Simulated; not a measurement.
# Dielectric response of SrO (110) films, part 3 of 4

Wanted: ε of rocksalt SrO (110) by finite fields on slabs, and the band edges against the vacuum where run.

Plane-wave DFT, LDA, built-in PAW.

So far, gap on the k-mesh (eV): step 2 (relaxing the film, 10 atoms, units 5) 1.68; step 4 (applied field, field 0.1 V/Å) 1.57; step 5 (applied field, field -0.1 V/Å) 1.57; step 7 (field 0.05 V/Å, other threshold, other force threshold) 1.67; step 8 (field -0.05 V/Å, other threshold, other force threshold) 1.67.

### Step 10. Relaxation, 16 atoms, units 8

This step: plane-wave DFT, LDA, built-in PAW.

System of this step: SrO (110), 8 units. The cell holds 16 atoms: 8 Sr and 8 O. Its edges and angles: a = 3.649 Å, b = 5.160 Å, c = 30.770 Å, α = 90.0°, β = 90.0°, γ = 90.0°. It derives from SrO (rocksalt SrO). Vacuum lies along c.

The next thickness, treated alike, so that differences show the interior and the faces cancel.

input.yaml

```yaml
crystal:
  lattice:
    - [3.64867099, 0.0, 0.0]
    - [0.0, 5.16, 0.0]
    - [0.0, 0.0, 30.7703484682]
  atoms:
    - { symbol: Sr, position: [0.5, 0.5, 0.2924893753] }
    - { symbol: O, position: [0.5, 0.0, 0.2924893753] }
    - { symbol: Sr, position: [0.0, 0.0, 0.3517781252] }
    - { symbol: O, position: [0.0, 0.5, 0.3517781252] }
    - { symbol: Sr, position: [0.5, 0.5, 0.4110668751] }
    - { symbol: O, position: [0.5, 0.0, 0.4110668751] }
    - { symbol: Sr, position: [0.0, 0.0, 0.470355625] }
    - { symbol: O, position: [0.0, 0.5, 0.470355625] }
    - { symbol: Sr, position: [0.5, 0.5, 0.529644375] }
    - { symbol: O, position: [0.5, 0.0, 0.529644375] }
    - { symbol: Sr, position: [0.0, 0.0, 0.5889331249] }
    - { symbol: O, position: [0.0, 0.5, 0.5889331249] }
    - { symbol: Sr, position: [0.5, 0.5, 0.6482218748] }
    - { symbol: O, position: [0.5, 0.0, 0.6482218748] }
    - { symbol: Sr, position: [0.0, 0.0, 0.7075106247] }
    - { symbol: O, position: [0.0, 0.5, 0.7075106247] }
kpoints:
  mp_grid: { grid: [8, 6, 1] }
hamiltonian:
  xc: lda
scf:
  occupations: { method: fixed }
  convergence: { dr2_threshold: 1.0e-09 }
efield:
  axis: 3
  dipole_correction: true
  ramp_position: 0.97
  ramp_width: 0.06
relax:
  f_tol: 0.003
  max_steps: 100
output:
  write_potential: true
  write_density: true
  volumetric_format: npy
```

Launch:

```bash
> dft run input.yaml --threads 4 --pin off --max-ram 8192MiB --backend cpu --events-out ev --progress --plain --runs-dir out
```

Numbers of over 12 decimals in the logs are rounded to 6 here.

The program printed:

```text
[...]
Crystal: 16 atoms, lattice volume = 579.318 Å³
Basis set: ecut = 420 eV, 11323 PW (Γ)
Bands: 80, of which v1, the nominal top of the filled ones, is band 64 counted from 1 (63 counted from 0)
Symmetry: 4 space group operations
k-points: 20 of 48
[...]
- { symbol: Sr, position: [0.5, 0.500000, 0.529002] }
    - { symbol: O, position: [0.5, 0.0, 0.530967] }
    - { symbol: Sr, position: [0.0, 0.0, 0.585674] }
    - { symbol: O, position: [0.0, 0.500000, 0.583390] }
    - { symbol: Sr, position: [0.5, 0.500000, 0.645723] }
    - { symbol: O, position: [0.5, 0.0, 0.648546] }
    - { symbol: Sr, position: [0.0, 0.0, 0.698265] }
    - { symbol: O, position: [0.0, 0.500000, 0.694210] }
[key lines of the parts left out:]
SCF converged after 7 iterations
Free energy (F): -32019.317512 eV
Fermi energy:    1.895971 eV
Dipole field:    D = 0.000000 V/Å  (p = 0.000001 e·Å, saw-weighted, corrected)
Work function:   Φ+ = 3.5350 eV   Φ− = 3.5350 eV
```

Wall time 2.6 min (4 threads of Arm Neoverse V2, shared host); peak memory 1.4 GiB.

The steps of the relaxation:

| step | energy less that of the first step (eV) | largest force component (eV/Å) |
| --- | --- | --- |
| 1 | 0.0000 | 1.1795 |
| 2 | -0.6129 | 0.3951 |
| 3 | -0.7468 | 0.3201 |
| 4 | -0.7792 | 0.2198 |
| 5 | -0.7942 | 0.0569 |
| 6 | -0.7952 | 0.0109 |
| 7 | -0.7953 | 0.0003 |

Forces are held to the 4 operations that the run works with; a distortion that breaks them can't arise in this run.

The atoms that moved most (Å):

| atom | dx | dy | dz | length |
| --- | --- | --- | --- | --- |
| O16 | 0.000 | 0.000 | -0.409 | 0.409 |
| O2 | 0.000 | 0.000 | 0.409 | 0.409 |
| Sr15 | 0.000 | 0.000 | -0.284 | 0.284 |
| Sr1 | 0.000 | 0.000 | 0.284 | 0.284 |
| O12 | 0.000 | 0.000 | -0.171 | 0.171 |
| O6 | 0.000 | 0.000 | 0.171 | 0.171 |
| Sr5 | 0.000 | 0.000 | 0.100 | 0.100 |
| Sr11 | 0.000 | 0.000 | -0.100 | 0.100 |

The relaxation took 7 steps and lowered the energy by 0.80 eV; the largest force on the free atoms ends at 2.6e-4 eV/Å.

The gap is 2.00 eV, with the valence edge 3.53 eV and the conduction edge 1.53 eV under the upper vacuum level.

### Step 11. Single point on the relaxed film, 16 atoms, units 8

The next thickness, treated alike, so that differences show the interior and the faces cancel.

input.yaml

```yaml
crystal:
  lattice:
    - [3.64867099, 0.0, 0.0]
    - [0.0, 5.16, 0.0]
    - [0.0, 0.0, 30.7703484682]
  atoms:
    - { symbol: Sr, position: [0.5, 0.5, 0.3017350805] }
    - { symbol: O, position: [0.5, 0.0, 0.3057899114] }
    - { symbol: Sr, position: [0.0, 0.0, 0.354277149] }
    - { symbol: O, position: [0.0, 0.5, 0.3514536893] }
    - { symbol: Sr, position: [0.5, 0.5, 0.4143255511] }
    - { symbol: O, position: [0.5, 0.0, 0.4166103463] }
    - { symbol: Sr, position: [0.0, 0.0, 0.4709981678] }
    - { symbol: O, position: [0.0, 0.5, 0.4690329835] }
    - { symbol: Sr, position: [0.5, 0.5, 0.5290018527] }
    - { symbol: O, position: [0.5, 0.0, 0.5309670379] }
    - { symbol: Sr, position: [0.0, 0.0, 0.5856744708] }
    - { symbol: O, position: [0.0, 0.5, 0.5833896461] }
    - { symbol: Sr, position: [0.5, 0.5, 0.6457228373] }
    - { symbol: O, position: [0.5, 0.0, 0.6485463234] }
    - { symbol: Sr, position: [0.0, 0.0, 0.6982649081] }
    - { symbol: O, position: [0.0, 0.5, 0.694210045] }
kpoints:
  mp_grid: { grid: [8, 6, 1] }
hamiltonian:
  xc: lda
scf:
  occupations: { method: fixed }
  convergence: { dr2_threshold: 1.0e-09 }
efield:
  axis: 3
  dipole_correction: true
  ramp_position: 0.97
  ramp_width: 0.06
output:
  eigenvalues: true
  write_potential: true
  write_density: true
  volumetric_format: npy
  elf: true
```

The program printed:

```text
[...]
Crystal: 16 atoms, lattice volume = 579.318 Å³
Basis set: ecut = 420 eV, 11323 PW (Γ)
Bands: 80, of which v1, the nominal top of the filled ones, is band 64 counted from 1 (63 counted from 0)
Symmetry: 4 space group operations
k-points: 20 of 48
[...]
k-point 0: bands = [... 60 lower, 1.6817, 1.6817, 1.8788, 1.8925, 3.9005, 3.9275, 4.9830, 5.3079, ... 12 higher]
  k-point 1: bands = [... 60 lower, 1.4693, 1.4997, 1.8513, 1.8627, 4.0579, 4.0757, 5.0810, 5.5043, ... 12 higher]
  k-point 2: bands = [... 60 lower, 1.3972, 1.4273, 1.7992, 1.8053, 4.3942, 4.4048, 5.3623, 5.7972, ... 12 higher]
  k-point 19: bands = [... 60 lower, 1.4640, 1.4640, 1.7366, 1.7366, 5.8260, 5.8260, 7.0388, 7.0388, ... 12 higher]
[key lines of the parts left out:]
SCF converged after 11 iterations
Free energy (F): -32019.317512 eV
Fermi energy:    1.895992 eV
Dipole field:    D = 0.000000 V/Å  (p = 0.000000 e·Å, saw-weighted, corrected)
Work function:   Φ+ = 3.5350 eV   Φ− = 3.5350 eV
```

The job ended after 38 s (4 threads; peak memory 1.7 GiB; 2.5 min of CPU time).

The gap is 2.00 eV, with the valence edge 3.54 eV and the conduction edge 1.53 eV under the upper vacuum level.

### Step 12. Single point, 16 atoms, units 8, field 0.1 V/Å

input.yaml: that of step 11 with these lines changed.

```diff
@@ -28,3 +28,3 @@
   occupations: { method: fixed }
-  convergence: { dr2_threshold: 1.0e-09 }
+  convergence: { dr2_threshold: 1.0e-10 }
 efield:
@@ -34,4 +34,4 @@
   ramp_width: 0.06
+  amplitude: 0.1
 output:
-  eigenvalues: true
   write_potential: true
@@ -39,2 +39 @@
   volumetric_format: npy
-  elf: true
```

The program printed:

```text
[...]
Crystal: 16 atoms, lattice volume = 579.318 Å³
Basis set: ecut = 420 eV, 11323 PW (Γ)
Bands: 80, of which v1, the nominal top of the filled ones, is band 64 counted from 1 (63 counted from 0)
Symmetry: 4 space group operations
k-points: 20 of 48
[...]
k-point 0: bands = [... 60 lower, 1.5874, 1.7485, 1.8288, 2.0227, 3.6546, 4.1589, 4.9700, 5.0470, ... 12 higher]
  k-point 1: bands = [... 60 lower, 1.4686, 1.6088, 1.7200, 1.9940, 3.8039, 4.3161, 5.0684, 5.2164, ... 12 higher]
  k-point 2: bands = [... 60 lower, 1.3015, 1.5306, 1.6655, 1.9389, 4.1400, 4.6481, 5.3435, 5.6238, ... 12 higher]
  k-point 19: bands = [... 60 lower, 1.3309, 1.5810, 1.5987, 1.8899, 5.6246, 6.0245, 6.8847, 6.8887, ... 12 higher]
[key lines of the parts left out:]
SCF converged after 15 iterations
Free energy (F): -32019.323577 eV
Fermi energy:    2.048734 eV
Dipole field:    D = 0.037890 V/Å  (p = 0.121306 e·Å, saw-weighted, corrected)
```

Elapsed: 44 s, on 4 threads; peak memory 1.7 GiB; 2.9 min of CPU time.

The dipole is 0.121 e·Å, and the gap on the mesh 1.606 eV.

### Step 13. Single point, 16 atoms, units 8, field -0.1 V/Å

input.yaml: that of step 12 with these lines changed.

```diff
@@ -34,3 +34,3 @@
   ramp_width: 0.06
-  amplitude: 0.1
+  amplitude: -0.1
 output:
```

The program printed:

```text
[...]
Crystal: 16 atoms, lattice volume = 579.318 Å³
Basis set: ecut = 420 eV, 11323 PW (Γ)
Bands: 80, of which v1, the nominal top of the filled ones, is band 64 counted from 1 (63 counted from 0)
Symmetry: 4 space group operations
k-points: 20 of 48
[...]
k-point 0: bands = [... 60 lower, 1.5874, 1.7485, 1.8288, 2.0227, 3.6547, 4.1588, 4.9700, 5.0477, ... 12 higher]
  k-point 1: bands = [... 60 lower, 1.4686, 1.6088, 1.7200, 1.9940, 3.8039, 4.3161, 5.0684, 5.2172, ... 12 higher]
  k-point 2: bands = [... 60 lower, 1.3015, 1.5306, 1.6655, 1.9389, 4.1400, 4.6481, 5.3435, 5.6244, ... 12 higher]
  k-point 19: bands = [... 60 lower, 1.3309, 1.5810, 1.5987, 1.8899, 5.6246, 6.0245, 6.8847, 6.8887, ... 12 higher]
[key lines of the parts left out:]
SCF converged after 16 iterations
Free energy (F): -32019.323577 eV
Fermi energy:    2.048734 eV
Dipole field:    D = -0.037890 V/Å  (p = -0.121304 e·Å, saw-weighted, corrected)
```

Elapsed: 44 s, on 4 threads; peak memory 1.7 GiB; 2.9 min of CPU time.

The dipole is -0.121 e·Å, and the gap on the mesh 1.606 eV.

### Step 14. Response with the atoms held, 16 atoms, units 8

This step: plane-wave DFT, LDA, built-in PAW; response to a field along the normal, atoms held.

Local field over the applied field, running mean. From the potentials at -0.1 and 0.1 V/Å; running mean over 1.824 Å, taken twice. The local field over applied field by z:

| z (Å) | local field over applied field |
| --- | --- |
| 5 | 0.992 |
| 6 | 0.958 |
| 7 | 0.835 |
| 8 | 0.562 |
| 9 | 0.275 |
| 10 | 0.176 |
| 11 | 0.240 |
| 12 | 0.284 |
| 13 | 0.254 |
| 14 | 0.244 |
| 15 | 0.270 |
| 16 | 0.264 |
| 17 | 0.241 |
| 18 | 0.262 |
| 19 | 0.282 |
| 20 | 0.221 |
| 21 | 0.180 |
| 22 | 0.329 |
| 23 | 0.635 |
| 24 | 0.876 |
| 25 | 0.971 |
| 26 | 0.994 |

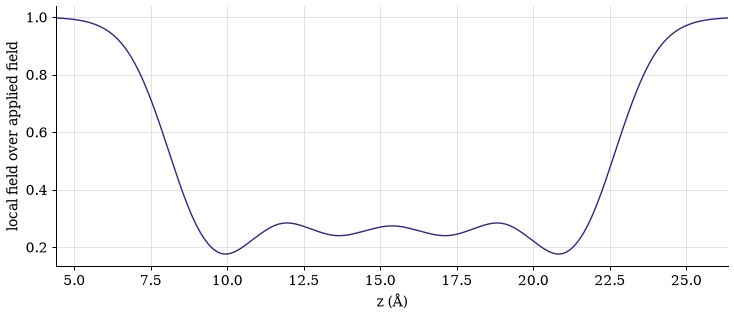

Local field over applied field, plotted against z.

The induced dipole is that of a conductor 11.66 Å thick.

### Step 15. Relaxing the film, 24 atoms, units 12

This step: plane-wave DFT, LDA, built-in PAW.

System of this step: SrO (110), 12 units. The cell holds 24 atoms: 12 Sr and 12 O. Cell: a = 3.649 Å, b = 5.160 Å, c = 38.068 Å, α = 90.0°, β = 90.0°, γ = 90.0°. It derives from SrO (rocksalt SrO). Vacuum lies along c.

The next thickness, treated alike, so that differences show the interior and the faces cancel.

input.yaml

```yaml
crystal:
  lattice:
    - [3.64867099, 0.0, 0.0]
    - [0.0, 5.16, 0.0]
    - [0.0, 0.0, 38.0676904501]
  atoms:
    - { symbol: Sr, position: [0.5, 0.5, 0.2364209621] }
    - { symbol: O, position: [0.5, 0.0, 0.2364209621] }
    - { symbol: Sr, position: [0.0, 0.0, 0.2843444235] }
    - { symbol: O, position: [0.0, 0.5, 0.2843444235] }
    - { symbol: Sr, position: [0.5, 0.5, 0.332267885] }
    - { symbol: O, position: [0.5, 0.0, 0.332267885] }
    - { symbol: Sr, position: [0.0, 0.0, 0.3801913464] }
    - { symbol: O, position: [0.0, 0.5, 0.3801913464] }
    - { symbol: Sr, position: [0.5, 0.5, 0.4281148078] }
    - { symbol: O, position: [0.5, 0.0, 0.4281148078] }
    - { symbol: Sr, position: [0.0, 0.0, 0.4760382693] }
    - { symbol: O, position: [0.0, 0.5, 0.4760382693] }
    - { symbol: Sr, position: [0.5, 0.5, 0.5239617307] }
    - { symbol: O, position: [0.5, 0.0, 0.5239617307] }
    - { symbol: Sr, position: [0.0, 0.0, 0.5718851922] }
    - { symbol: O, position: [0.0, 0.5, 0.5718851922] }
    - { symbol: Sr, position: [0.5, 0.5, 0.6198086536] }
    - { symbol: O, position: [0.5, 0.0, 0.6198086536] }
    - { symbol: Sr, position: [0.0, 0.0, 0.667732115] }
    - { symbol: O, position: [0.0, 0.5, 0.667732115] }
    - { symbol: Sr, position: [0.5, 0.5, 0.7156555765] }
    - { symbol: O, position: [0.5, 0.0, 0.7156555765] }
    - { symbol: Sr, position: [0.0, 0.0, 0.7635790379] }
    - { symbol: O, position: [0.0, 0.5, 0.7635790379] }
kpoints:
  mp_grid: { grid: [8, 6, 1] }
hamiltonian:
  xc: lda
scf:
  occupations: { method: fixed }
  convergence: { dr2_threshold: 1.0e-09 }
efield:
  axis: 3
  dipole_correction: true
  ramp_position: 0.97
  ramp_width: 0.06
relax:
  f_tol: 0.003
  max_steps: 100
output:
  write_potential: true
  write_density: true
  volumetric_format: npy
```

The program printed:

```text
[...]
Crystal: 24 atoms, lattice volume = 716.706 Å³
Basis set: ecut = 420 eV, 13975 PW (Γ)
Bands: 120, of which v1, the nominal top of the filled ones, is band 96 counted from 1 (95 counted from 0)
Symmetry: 4 space group operations
k-points: 20 of 48
[...]
- { symbol: O, position: [0.5, 0.0, 0.617393] }
    - { symbol: Sr, position: [-9.680939126110756e-18, 0.0, 0.662160] }
    - { symbol: O, position: [-1.2293998398059561e-17, 0.5, 0.660656] }
    - { symbol: Sr, position: [0.5, 0.5, 0.710739] }
    - { symbol: O, position: [0.5, 0.0, 0.712809] }
    - { symbol: Sr, position: [-1.8153051169042504e-17, 0.0, 0.753131] }
    - { symbol: O, position: [-2.3583433242478156e-17, 0.5, 0.750006] }
[key lines of the parts left out:]
SCF converged after 7 iterations
Free energy (F): -48030.559499 eV
Fermi energy:    3.058436 eV
Dipole field:    D = 0.000000 V/Å  (p = 0.000001 e·Å, saw-weighted, corrected)
Work function:   Φ+ = 3.5437 eV   Φ− = 3.5438 eV
```

It took 6 min on 4 threads; peak memory 2.2 GiB; 24 min of CPU time.

Step by step:

| step | energy less that of the first step (eV) | largest force component (eV/Å) |
| --- | --- | --- |
| 1 | 0.0000 | 1.1788 |
| 2 | -0.6116 | 0.3844 |
| 3 | -0.7422 | 0.3156 |
| 4 | -0.8427 | 0.1472 |
| 5 | -0.8483 | 0.0476 |
| 6 | -0.8488 | 0.0040 |
| 7 | -0.8488 | 0.0005 |

Forces are held to the 4 operations that the run works with; a distortion that breaks them can't arise in this run.

The atoms that moved most (Å):

| atom | dx | dy | dz | length |
| --- | --- | --- | --- | --- |
| O24 | 0.000 | 0.000 | -0.517 | 0.517 |
| O2 | 0.000 | 0.000 | 0.517 | 0.517 |
| Sr23 | 0.000 | 0.000 | -0.398 | 0.398 |
| Sr1 | 0.000 | 0.000 | 0.398 | 0.398 |
| O20 | 0.000 | 0.000 | -0.269 | 0.269 |
| O6 | 0.000 | 0.000 | 0.269 | 0.269 |
| Sr5 | 0.000 | 0.000 | 0.212 | 0.212 |
| Sr19 | 0.000 | 0.000 | -0.212 | 0.212 |

Running mean over 1.824 Å of the planar mean; the ramp of the sawtooth is left out. Table of electron's electrostatic potential energy less the highest filled level by z:

| z (Å) | electron's electrostatic potential energy less the highest filled level (eV) |
| --- | --- |
| 4 | 3.54 |
| 6 | 3.53 |
| 8 | 2.27 |
| 10 | -7.48 |
| 12 | -5.42 |
| 14 | -6.45 |
| 16 | -6.00 |
| 18 | -5.93 |
| 20 | -5.92 |
| 22 | -5.98 |
| 24 | -6.38 |
| 26 | -5.44 |
| 28 | -7.61 |
| 30 | 1.97 |
| 32 | 3.53 |
| 34 | 3.54 |

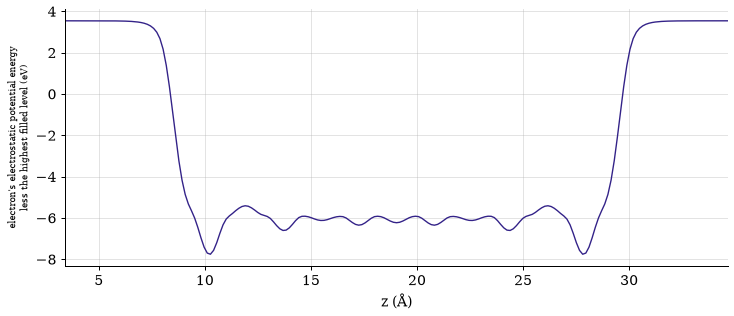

Electron's electrostatic potential energy less the highest filled level, plotted against z.

The relaxation took 7 steps and lowered the energy by 0.85 eV; the largest force on the free atoms ends at 5.2e-4 eV/Å.

The gap is 2.02 eV, with the valence edge 3.54 eV and the conduction edge 1.53 eV under the upper vacuum level.

### Step 16. The series together

Times are for 4 threads of Arm Neoverse V2, shared host. The runs compared:

| no. | units | gap by band count (eV) | ionisation energy, upper face (eV) | electron affinity, upper face (eV) | time | memory (GiB) |
| --- | --- | --- | --- | --- | --- | --- |
| 1 | 5 | 1.679 | 3.382 | 1.703 | 60 s | 0.95 |
| 2 | 8 | 2.005 | 3.535 | 1.530 | 2.6 min | 1.4 |
| 3 | 12 | 2.017 | 3.544 | 1.527 | 6 min | 2.2 |

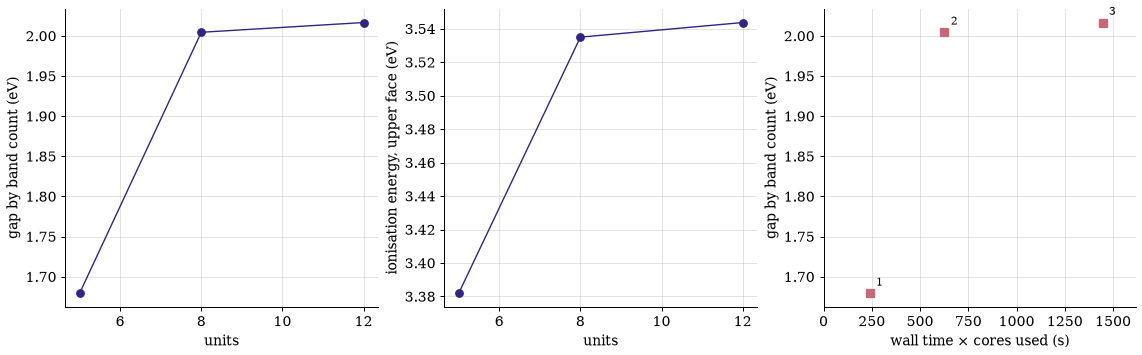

The series as plots; the last panel sets the first result against cost, with the runs numbered as in the table.

The valence density, planar mean (5) oscillates, so the rows of the table below give means over windows of 1.69 Å about each position, cut where the curve ends. Its maxima inside the range that stand out by 2 % of the span (Å: e/Å³): 9.3: 0.718, 10.8: 0.723, 12.6: 0.716, 14.5: 0.723, 16.0: 0.718. Its minima: 10.0: 0.350, 11.7: 0.221, 13.6: 0.221, 15.3: 0.350.

The runs together. The valence density, planar mean by z; means over each step:

| z (Å) | 5 (e/Å³) | 8 (e/Å³) | 12 (e/Å³) |
| --- | --- | --- | --- |
| 4.23 | 7.3e-6 | 5.6e-6 | 4.4e-6 |
| 5.92 | 3.1e-4 | 2.4e-4 | 1.9e-4 |
| 7.61 | 0.0307 | 0.0237 | 0.0162 |
| 9.30 | 0.496 | 0.488 | 0.470 |
| 10.99 | 0.492 | 0.495 | 0.505 |
| 12.68 | 0.483 | 0.484 | 0.478 |
| 14.37 | 0.496 | 0.495 | 0.496 |
| 16.05 | 0.490 | 0.481 | 0.477 |
| 17.75 | 0.0259 | 0.496 | 0.488 |
| 19.44 | 2.7e-4 | 0.452 | 0.474 |
| 21.12 | 6.5e-6 | 0.533 | 0.482 |
| 22.82 | 0 | 0.0732 | 0.459 |
| 24.51 | 0 | 6.1e-4 | 0.475 |

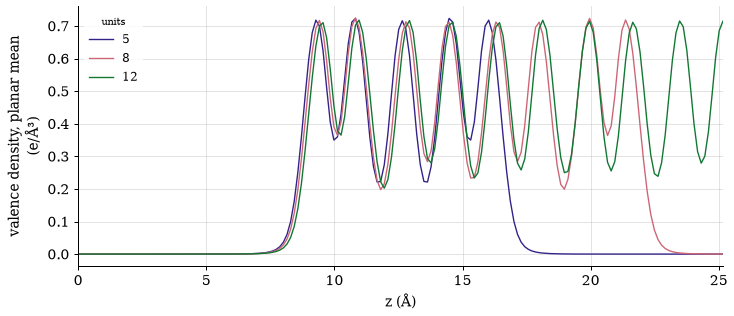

Valence density, planar mean, plotted against z.

(Part 3 of 4 ends here.)

[Logs are printed without paths, hosts, clocks, repeated set-up lines and the standing remarks that a program may print on its own settings, such as how far it seeks lower states.]

[Hosts, paths, dates, database ids (printed as entryN), source tags and the programs' standing remarks are cut or masked in the printed files.]

[Maps of the electrostatic potential energy from the program leave out the sawtooth potential of an applied field or a dipole correction, so their vacuum need not be flat; planar profiles and work functions include it.]
